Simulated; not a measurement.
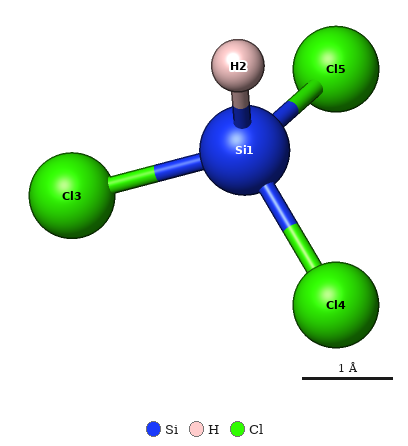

Fig. 1: The structure as given in the input (ball-and-stick view, seen at a tilt; atoms are numbered from 1 in the order of the input). Bond lengths as drawn: Cl–Si 2.09 Å and H–Si 1.49 Å.

SiHCl3: molecular dynamics

- system: SiHCl3
- method: RKS BLYP-D4/cc-pVDZ

One setting was made poor on purpose. It belongs to a series of runs on one base structure; here: dynamics from the start. Figures and captions count atoms from 1; the log counts them from 0 in places.

Input:
```yaml
crystal:
  periodic: [false, false, false]
  atoms:
    - { symbol: Si, position_ang: [0.000453, 0.0, -0.011482] }
    - { symbol: H, position_ang: [0.000159, 0.0, 1.477616] }
    - { symbol: Cl, position_ang: [1.968329, 0.0, -0.71112] }
    - { symbol: Cl, position_ang: [-0.98337, 1.704104, -0.711456] }
    - { symbol: Cl, position_ang: [-0.98337, -1.704104, -0.711456] }
basis:
  gaussian: { orbitals: cc-pVDZ }
hamiltonian:
  xc: blyp
  dispersion: d4
md:
  timestep: 3.0
  n_steps: 40
  ensemble: nve
  temperature: 1500.0
  initial_velocities: maxwell_boltzmann
  seed: 324736
```

Launched with:
```bash
dft run input.yaml --threads 1 --pin off --max-ram 2048MiB --backend cpu --events-out ev --progress --plain --runs-dir out
```

The program's output:
```
Engine: dft, aarch64-unknown-linux-gnu
Functional definition: BLYP
  parameter beta = 0.0042
  parameter a = 0.04918
  parameter b = 0.132
  parameter c = 0.2533
  parameter d = 0.349
  exchange = b88_x(beta = beta)
  correlation = lyp_c(a = a, b = b, c = c, d = d)
882 factors; integrals over basis functions are off by at most 4.4e-4 eV
mean field evaluation 1: about -45464.5264 eV, gradient 1.8e1 eV
mean field evaluation 2: about -45464.2656 eV, gradient 2.1e1 eV
mean field evaluation 4: about -45465.4372 eV, gradient 6.9e-1 eV
mean field evaluation 8: about -45465.4379 eV, gradient 4.5e-3 eV
mean field -45465.43792105 eV, -1670.8240260178 hartree, gradient 5.9e-5 eV, S^2 0.000000; 0 other end points of the search recorded, 0 dependent functions left out
the calculation of the forces begins
reference -45465.43823299 eV, -1670.8240374816 hartree; 33, 33 occupied and 44, 44 virtual orbitals, 882 factors
md step     0: t =     0.00 fs  T =  1500.0 K  F+E_penalty+E_count = -45465.83343417 eV  E_kin = 0.581670 eV  conserved = -45465.25176418 eV  (23 SCF iters)
these checks for a lower state are left out or cut short: starts, cluster_reference, orbital_swaps, neighbouring_geometries, increment
882 factors; integrals over basis functions are off by at most 4.5e-4 eV
mean field evaluation 16: about -45465.3929 eV, gradient 3.0e-2 eV
mean field -45465.39243740 eV, -1670.8223545247 hartree, gradient 2.0e-5 eV, S^2 0.000000; 0 other end points of the search recorded, 0 dependent functions left out
[... from here on the field's lines of each further geometry are left out, up to the last ...]
md step     1: t =     3.00 fs  T =  1382.8 K  F+E_penalty+E_count = -45465.78575648 eV  E_kin = 0.536210 eV  conserved = -45465.24954615 eV  (23 SCF iters, 11 dispersion substeps)
md step     2: t =     6.00 fs  T =  1091.4 K  F+E_penalty+E_count = -45465.66892099 eV  E_kin = 0.423225 eV  conserved = -45465.24569635 eV  (22 SCF iters, 11 dispersion substeps)
md step     3: t =     9.00 fs  T =   769.0 K  F+E_penalty+E_count = -45465.54052290 eV  E_kin = 0.298217 eV  conserved = -45465.24230573 eV  (23 SCF iters, 11 dispersion substeps)
md step     4: t =    12.00 fs  T =   542.2 K  F+E_penalty+E_count = -45465.45132390 eV  E_kin = 0.210246 eV  conserved = -45465.24107745 eV  (23 SCF iters, 11 dispersion substeps)
md step     5: t =    15.00 fs  T =   461.2 K  F+E_penalty+E_count = -45465.42078725 eV  E_kin = 0.178861 eV  conserved = -45465.24192631 eV  (22 SCF iters, 11 dispersion substeps)
md step     6: t =    18.00 fs  T =   490.1 K  F+E_penalty+E_count = -45465.43458953 eV  E_kin = 0.190044 eV  conserved = -45465.24454507 eV  (23 SCF iters, 11 dispersion substeps)
md step     7: t =    21.00 fs  T =   544.1 K  F+E_penalty+E_count = -45465.45640168 eV  E_kin = 0.210995 eV  conserved = -45465.24540706 eV  (24 SCF iters, 11 dispersion substeps)
md step     8: t =    24.00 fs  T =   584.8 K  F+E_penalty+E_count = -45465.47209082 eV  E_kin = 0.226784 eV  conserved = -45465.24530644 eV  (24 SCF iters, 11 dispersion substeps)
md step     9: t =    27.00 fs  T =   612.9 K  F+E_penalty+E_count = -45465.48207741 eV  E_kin = 0.237671 eV  conserved = -45465.24440680 eV  (22 SCF iters, 11 dispersion substeps)
md step    10: t =    30.00 fs  T =   660.1 K  F+E_penalty+E_count = -45465.49897495 eV  E_kin = 0.255972 eV  conserved = -45465.24300333 eV  (22 SCF iters, 11 dispersion substeps)
md step    11: t =    33.00 fs  T =   763.2 K  F+E_penalty+E_count = -45465.54028326 eV  E_kin = 0.295949 eV  conserved = -45465.24433439 eV  (22 SCF iters, 11 dispersion substeps)
md step    12: t =    36.00 fs  T =   883.3 K  F+E_penalty+E_count = -45465.58891480 eV  E_kin = 0.342530 eV  conserved = -45465.24638449 eV  (23 SCF iters, 11 dispersion substeps)
md step    13: t =    39.00 fs  T =   942.2 K  F+E_penalty+E_count = -45465.61421544 eV  E_kin = 0.365349 eV  conserved = -45465.24886640 eV  (22 SCF iters, 11 dispersion substeps)
md step    14: t =    42.00 fs  T =   858.2 K  F+E_penalty+E_count = -45465.58262825 eV  E_kin = 0.332791 eV  conserved = -45465.24983692 eV  (23 SCF iters, 11 dispersion substeps)
md step    15: t =    45.00 fs  T =   611.9 K  F+E_penalty+E_count = -45465.48458792 eV  E_kin = 0.237286 eV  conserved = -45465.24730167 eV  (24 SCF iters, 11 dispersion substeps)
md step    16: t =    48.00 fs  T =   309.3 K  F+E_penalty+E_count = -45465.36244419 eV  E_kin = 0.119922 eV  conserved = -45465.24252213 eV  (23 SCF iters, 11 dispersion substeps)
md step    17: t =    51.00 fs  T =   137.4 K  F+E_penalty+E_count = -45465.29190296 eV  E_kin = 0.053284 eV  conserved = -45465.23861899 eV  (23 SCF iters, 11 dispersion substeps)
md step    18: t =    54.00 fs  T =   234.3 K  F+E_penalty+E_count = -45465.33059172 eV  E_kin = 0.090856 eV  conserved = -45465.23973602 eV  (23 SCF iters, 11 dispersion substeps)
md step    19: t =    57.00 fs  T =   562.9 K  F+E_penalty+E_count = -45465.46283304 eV  E_kin = 0.218294 eV  conserved = -45465.24453862 eV  (22 SCF iters, 11 dispersion substeps)
md step    20: t =    60.00 fs  T =   938.8 K  F+E_penalty+E_count = -45465.61423666 eV  E_kin = 0.364044 eV  conserved = -45465.25019311 eV  (23 SCF iters, 11 dispersion substeps)
md step    21: t =    63.00 fs  T =  1151.5 K  F+E_penalty+E_count = -45465.69875758 eV  E_kin = 0.446513 eV  conserved = -45465.25224444 eV  (23 SCF iters, 11 dispersion substeps)
md step    22: t =    66.00 fs  T =  1114.5 K  F+E_penalty+E_count = -45465.68263366 eV  E_kin = 0.432172 eV  conserved = -45465.25046171 eV  (22 SCF iters, 11 dispersion substeps)
md step    23: t =    69.00 fs  T =   884.0 K  F+E_penalty+E_count = -45465.58967275 eV  E_kin = 0.342809 eV  conserved = -45465.24686420 eV  (22 SCF iters, 11 dispersion substeps)
md step    24: t =    72.00 fs  T =   600.1 K  F+E_penalty+E_count = -45465.47476479 eV  E_kin = 0.232720 eV  conserved = -45465.24204457 eV  (22 SCF iters, 11 dispersion substeps)
md step    25: t =    75.00 fs  T =   428.7 K  F+E_penalty+E_count = -45465.40705346 eV  E_kin = 0.166229 eV  conserved = -45465.24082424 eV  (22 SCF iters, 11 dispersion substeps)
md step    26: t =    78.00 fs  T =   425.7 K  F+E_penalty+E_count = -45465.40729929 eV  E_kin = 0.165085 eV  conserved = -45465.24221437 eV  (23 SCF iters, 11 dispersion substeps)
md step    27: t =    81.00 fs  T =   542.6 K  F+E_penalty+E_count = -45465.45489754 eV  E_kin = 0.210427 eV  conserved = -45465.24447093 eV  (23 SCF iters, 11 dispersion substeps)
md step    28: t =    84.00 fs  T =   691.2 K  F+E_penalty+E_count = -45465.51451129 eV  E_kin = 0.268046 eV  conserved = -45465.24646573 eV  (23 SCF iters, 11 dispersion substeps)
md step    29: t =    87.00 fs  T =   796.6 K  F+E_penalty+E_count = -45465.55492605 eV  E_kin = 0.308902 eV  conserved = -45465.24602389 eV  (23 SCF iters, 11 dispersion substeps)
md step    30: t =    90.00 fs  T =   857.5 K  F+E_penalty+E_count = -45465.57759224 eV  E_kin = 0.332535 eV  conserved = -45465.24505674 eV  (22 SCF iters, 11 dispersion substeps)
md step    31: t =    93.00 fs  T =   908.9 K  F+E_penalty+E_count = -45465.59666744 eV  E_kin = 0.352459 eV  conserved = -45465.24420882 eV  (23 SCF iters, 11 dispersion substeps)
md step    32: t =    96.00 fs  T =   975.9 K  F+E_penalty+E_count = -45465.62327657 eV  E_kin = 0.378442 eV  conserved = -45465.24483459 eV  (22 SCF iters, 11 dispersion substeps)
md step    33: t =    99.00 fs  T =  1037.2 K  F+E_penalty+E_count = -45465.64854754 eV  E_kin = 0.402204 eV  conserved = -45465.24634324 eV  (22 SCF iters, 11 dispersion substeps)
md step    34: t =   102.00 fs  T =  1039.1 K  F+E_penalty+E_count = -45465.65068486 eV  E_kin = 0.402936 eV  conserved = -45465.24774850 eV  (23 SCF iters, 11 dispersion substeps)
md step    35: t =   105.00 fs  T =   933.7 K  F+E_penalty+E_count = -45465.61006777 eV  E_kin = 0.362059 eV  conserved = -45465.24800847 eV  (23 SCF iters, 11 dispersion substeps)
md step    36: t =   108.00 fs  T =   728.7 K  F+E_penalty+E_count = -45465.52819733 eV  E_kin = 0.282589 eV  conserved = -45465.24560828 eV  (23 SCF iters, 11 dispersion substeps)
md step    37: t =   111.00 fs  T =   516.3 K  F+E_penalty+E_count = -45465.44298806 eV  E_kin = 0.200198 eV  conserved = -45465.24278973 eV  (22 SCF iters, 11 dispersion substeps)
md step    38: t =   114.00 fs  T =   410.4 K  F+E_penalty+E_count = -45465.39935770 eV  E_kin = 0.159149 eV  conserved = -45465.24020919 eV  (22 SCF iters, 11 dispersion substeps)
md step    39: t =   117.00 fs  T =   500.6 K  F+E_penalty+E_count = -45465.43476316 eV  E_kin = 0.194115 eV  conserved = -45465.24064799 eV  (23 SCF iters, 11 dispersion substeps)
the calculation of the forces begins
reference -45465.14120143 eV, -1670.8131217731 hartree; 33, 33 occupied and 44, 44 virtual orbitals, 882 factors
882 factors; integrals over basis functions are off by at most 4.5e-4 eV
mean field -45465.14089107 eV, -1670.8131103673 hartree, gradient 2.8e-5 eV, S^2 0.000000; 1 other end points of the search recorded, 0 dependent functions left out
the calculation of the forces begins
reference -45465.14120143 eV, -1670.8131217731 hartree; 33, 33 occupied and 44, 44 virtual orbitals, 882 factors
md step    40: t =   120.00 fs  T =   768.6 K  F+E_penalty+E_count = -45465.54231963 eV  E_kin = 0.298056 eV  conserved = -45465.24426333 eV  (24 SCF iters, 11 dispersion substeps)
```

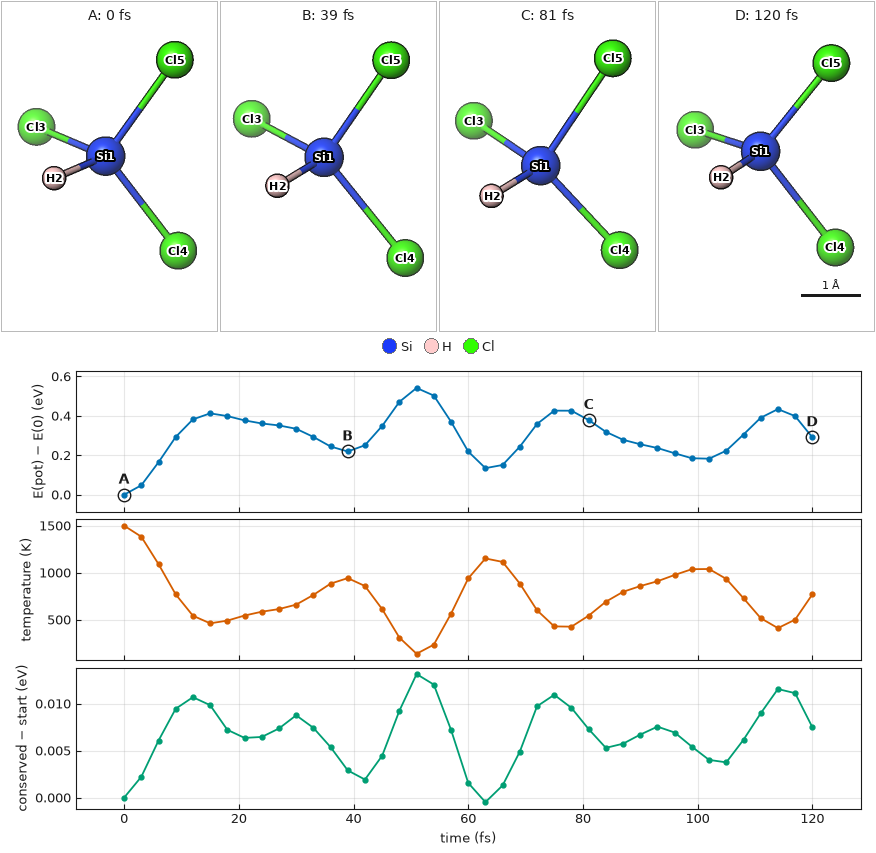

Fig. 2: Frames of the molecular dynamics (ball-and-stick, seen at a tilt) above the curves, on which the letters mark them. The trajectory kept here has 41 frames over 120 fs. The temperature starts at 1500 K, ranges from 137 to 1500 K and averages 774 K over the second half. The potential energy ends 0.291 eV above its first value. The conserved quantity stays within 0.014 eV. After an unweighted best fit of the last frame on the first, the root-mean-square displacement is 0.12 Å.

```
Total energy: -45465.54263000 eV, -1670.8278740009 hartree
Atom 0 at    -0.009071    -0.104509     0.059444 Å, force     0.601128     2.888055    -0.164614 eV/Å
Atom 1 at    -0.249760    -0.074249     1.534719 Å, force     0.488340     0.000018    -0.004275 eV/Å
Atom 2 at     1.954421     0.061366    -0.744504 Å, force    -0.393370    -0.321291     0.572991 eV/Å
Atom 3 at    -0.948582     1.670968    -0.757727 Å, force     0.252822    -0.571257     0.452477 eV/Å
Atom 4 at    -0.989599    -1.647427    -0.689616 Å, force    -0.948921    -1.995525    -0.856579 eV/Å
Dipole moment:     0.006427    -0.238459     0.276632 e Å
```

Trajectory as extended XYZ (Å, eV, eV/Å), 18 of the 41 frames kept, from step=0 to step=40:
```
5
Properties=species:S:1:pos:R:3:forces:R:3 step=0 time_fs=0.0 energy=-45465.83343 temperature=1500.0
Si    0.0005    0.0000   -0.0115    0.0000   0.0000   0.0146
H     0.0002    0.0000    1.4776    0.0003   0.0000   0.0087
Cl    1.9683    0.0000   -0.7111    0.0105   0.0000  -0.0075
Cl   -0.9834    1.7041   -0.7115   -0.0054   0.0097  -0.0079
Cl   -0.9834   -1.7041   -0.7115   -0.0054  -0.0097  -0.0079
5
Properties=species:S:1:pos:R:3:forces:R:3 step=2 time_fs=6.0 energy=-45465.66892 temperature=1091.4
Si    0.0038    0.0836   -0.0069    0.5380  -2.1391  -0.0787
H     0.2016    0.0169    1.4765   -0.4202   0.1296  -0.0764
Cl    1.9905   -0.0305   -0.7074   -0.2513   0.1884  -0.1299
Cl   -1.0059    1.7048   -0.7012   -0.3585   0.6744  -0.2136
Cl   -0.9915   -1.7410   -0.7290    0.4920   1.1467   0.4986
5
Properties=species:S:1:pos:R:3:forces:R:3 step=5 time_fs=15.0 energy=-45465.42079 temperature=461.2
Si    0.0221    0.1566   -0.0033    0.6163  -3.1268  -0.4998
H     0.2325    0.1239    1.4632   -0.3975   0.0846   0.1988
Cl    2.0186   -0.0725   -0.7042   -0.5389   0.3674  -0.0741
Cl   -1.0466    1.7191   -0.6902   -0.4391   0.9139  -0.3878
Cl   -0.9942   -1.7742   -0.7457    0.7591   1.7609   0.7629
5
Properties=species:S:1:pos:R:3:forces:R:3 step=7 time_fs=21.0 energy=-45465.45640 temperature=544.1
Si    0.0438    0.1585   -0.0068   -0.2523  -2.3993  -0.2494
H     0.0757    0.2344    1.4997   -0.0321  -0.1317  -0.3010
Cl    2.0311   -0.0962   -0.7031   -0.5688   0.4030   0.0878
Cl   -1.0790    1.7396   -0.6874    0.0224   0.3471  -0.3115
Cl   -0.9870   -1.7756   -0.7479    0.8308   1.7809   0.7741
5
Properties=species:S:1:pos:R:3:forces:R:3 step=9 time_fs=27.0 energy=-45465.48208 temperature=612.9
Si    0.0622    0.1309   -0.0143   -1.2572  -1.3633  -0.7320
H    -0.0912    0.3002    1.4583    0.3462  -0.3073   0.0689
Cl    2.0382   -0.1160   -0.7012   -0.4540   0.3959   0.1748
Cl   -1.1112    1.7634   -0.6876    0.5577  -0.3141  -0.2031
Cl   -0.9718   -1.7596   -0.7424    0.8073   1.5888   0.6913
5
Properties=species:S:1:pos:R:3:forces:R:3 step=12 time_fs=36.0 energy=-45465.58892 temperature=883.3
Si    0.0600    0.0616   -0.0418   -1.4408   0.2279  -0.2524
H    -0.1173    0.2086    1.4419    0.3888  -0.2167  -0.1314
Cl    2.0409   -0.1385   -0.6953   -0.2828   0.3744   0.0867
Cl   -1.1482    1.7919   -0.6912    1.0371  -1.0204   0.0648
Cl   -0.9350   -1.7081   -0.7225    0.2977   0.6348   0.2323
5
Properties=species:S:1:pos:R:3:forces:R:3 step=14 time_fs=42.0 energy=-45465.58263 temperature=858.2
Si    0.0369    0.0163   -0.0663   -0.3011   1.5989   0.2483
H     0.0272    0.0522    1.4241    0.0322   0.0855  -0.0158
Cl    2.0390   -0.1489   -0.6902   -0.2741   0.3870  -0.0897
Cl   -1.1609    1.7993   -0.6932    1.1326  -1.2946   0.2714
Cl   -0.9061   -1.6649   -0.7058   -0.5896  -0.7768  -0.4141
5
Properties=species:S:1:pos:R:3:forces:R:3 step=16 time_fs=48.0 energy=-45465.36244 temperature=309.3
Si    0.0102   -0.0090   -0.0872    1.1620   3.0502   1.0591
H     0.1830   -0.0766    1.3956   -0.3515   0.3369   0.0123
Cl    2.0344   -0.1554   -0.6860   -0.2555   0.4219  -0.3041
Cl   -1.1625    1.7943   -0.6926    1.0896  -1.3450   0.3701
Cl   -0.8833   -1.6295   -0.6932   -1.6446  -2.4641  -1.1374
5
Properties=species:S:1:pos:R:3:forces:R:3 step=19 time_fs=57.0 energy=-45465.46283 temperature=562.9
Si   -0.0020    0.0224   -0.0940    1.3057   2.2886   0.9473
H     0.1843   -0.0502    1.3741   -0.3560   0.3348   0.2366
Cl    2.0229   -0.1574   -0.6854   -0.1972   0.4722  -0.3373
Cl   -1.1454    1.7629   -0.6852    0.7844  -0.8250   0.1860
Cl   -0.8792   -1.6219   -0.6951   -1.5370  -2.2707  -1.0326
5
Properties=species:S:1:pos:R:3:forces:R:3 step=21 time_fs=63.0 energy=-45465.69876 temperature=1151.5
Si    0.0106    0.0807   -0.0822    0.3943   0.0309   0.9074
H     0.0271    0.1126    1.4202    0.0125   0.0478  -0.2007
Cl    2.0128   -0.1530   -0.6891   -0.1589   0.4902  -0.1429
Cl   -1.1241    1.7313   -0.6778    0.3029   0.0427  -0.2570
Cl   -0.8959   -1.6455   -0.7095   -0.5508  -0.6116  -0.3069
5
Properties=species:S:1:pos:R:3:forces:R:3 step=24 time_fs=72.0 energy=-45465.47476 temperature=600.1
Si    0.0367    0.1617   -0.0452   -0.2175  -2.6212   0.2869
H    -0.1533    0.3461    1.4108    0.4860  -0.3866   0.3224
Cl    1.9951   -0.1374   -0.6969    0.0131   0.4817   0.0497
Cl   -1.0889    1.6882   -0.6735   -0.6746   1.5557  -1.1217
Cl   -0.9290   -1.6887   -0.7350    0.3930   0.9703   0.4626
5
Properties=species:S:1:pos:R:3:forces:R:3 step=26 time_fs=78.0 energy=-45465.40730 temperature=425.7
Si    0.0513    0.1800   -0.0138   -0.3923  -3.0687   0.4692
H    -0.0865    0.3562    1.4712    0.3896  -0.3758  -0.0936
Cl    1.9832   -0.1211   -0.7017    0.2022   0.4277   0.0038
Cl   -1.0720    1.6760   -0.6829   -0.8067   1.6888  -1.0802
Cl   -0.9474   -1.7077   -0.7474    0.6072   1.3280   0.7008
5
Properties=species:S:1:pos:R:3:forces:R:3 step=28 time_fs=84.0 energy=-45465.51451 temperature=691.2
Si    0.0611    0.1611    0.0226   -0.6602  -2.5971  -0.1448
H     0.1055    0.2435    1.5146   -0.0526  -0.1064  -0.0816
Cl    1.9733   -0.1006   -0.7066    0.3899   0.3491  -0.1503
Cl   -1.0627    1.6799   -0.7025   -0.3324   0.9605  -0.4470
Cl   -0.9600   -1.7139   -0.7530    0.6553   1.3939   0.8238
5
Properties=species:S:1:pos:R:3:forces:R:3 step=31 time_fs=93.0 energy=-45465.59667 temperature=908.9
Si    0.0595    0.0768    0.0707   -0.8341  -1.0537  -0.9510
H     0.3206    0.0264    1.5484   -0.5425   0.1574  -0.0891
Cl    1.9657   -0.0637   -0.7171    0.4032   0.2426  -0.2641
Cl   -1.0528    1.7002   -0.7379    0.4769  -0.3680   0.5231
Cl   -0.9672   -1.6982   -0.7462    0.4964   1.0218   0.7811
5
Properties=species:S:1:pos:R:3:forces:R:3 step=33 time_fs=99.0 energy=-45465.64855 temperature=1037.2
Si    0.0458    0.0017    0.0886   -0.5780   0.3182  -1.3637
H     0.2594   -0.0630    1.5601   -0.4022   0.1541   0.0872
Cl    1.9656   -0.0360   -0.7271    0.1141   0.1402  -0.0263
Cl   -1.0416    1.7111   -0.7564    0.7151  -0.9133   0.8346
Cl   -0.9658   -1.6748   -0.7321    0.1510   0.3008   0.4682
5
Properties=species:S:1:pos:R:3:forces:R:3 step=35 time_fs=105.0 energy=-45465.61007 temperature=933.7
Si    0.0253   -0.0692    0.0904    0.0357   2.0043  -0.8733
H     0.0632   -0.1000    1.5882   -0.0518   0.1040  -0.1555
Cl    1.9665   -0.0069   -0.7373   -0.2457  -0.0219   0.3249
Cl   -1.0234    1.7133   -0.7669    0.7497  -1.1560   0.8923
Cl   -0.9630   -1.6487   -0.7137   -0.4879  -0.9304  -0.1885
5
Properties=species:S:1:pos:R:3:forces:R:3 step=38 time_fs=114.0 energy=-45465.39936 temperature=410.4
Si   -0.0021   -0.1233    0.0753    0.8515   3.7869  -0.3972
H    -0.2204   -0.0950    1.5415    0.4203   0.0347   0.1904
Cl    1.9628    0.0357   -0.7459   -0.5132  -0.2540   0.6233
Cl   -0.9828    1.6956   -0.7667    0.5669  -1.0354   0.7040
Cl   -0.9701   -1.6309   -0.6920   -1.3255  -2.5322  -1.1205
5
Properties=species:S:1:pos:R:3:forces:R:3 step=40 time_fs=120.0 energy=-45465.54232 temperature=768.6
Si   -0.0091   -0.1045    0.0594    0.6011   2.8881  -0.1646
H    -0.2498   -0.0742    1.5347    0.4883   0.0000  -0.0043
Cl    1.9544    0.0614   -0.7445   -0.3934  -0.3213   0.5730
Cl   -0.9486    1.6710   -0.7577    0.2528  -0.5713   0.4525
Cl   -0.9896   -1.6474   -0.6896   -0.9489  -1.9955  -0.8566
```

Results in brief:

| quantity | value |
| --- | --- |
| outcome | finished |
| mean temperature over the second half | 774 K |
| trajectory | 40 steps, 120 fs |
| ensemble | nve |
| temperature in the input | 1500.0 K |
| time step | 3.0 fs |
| potential energy (last step) | −45465.5426 eV |
| mean-field energy (last step) | −45465.1412 eV |
| largest force (length of the vector) (last step) | 2.955 eV/Å |
| hardware | 1 thread of Arm Neoverse N1, 24 GiB of memory available, shared host |
| wall time | 3 min |
| peak memory | 0.13 GiB |

Remarks:

A deliberately poor setting: time step. So short a trajectory is not equilibrated.
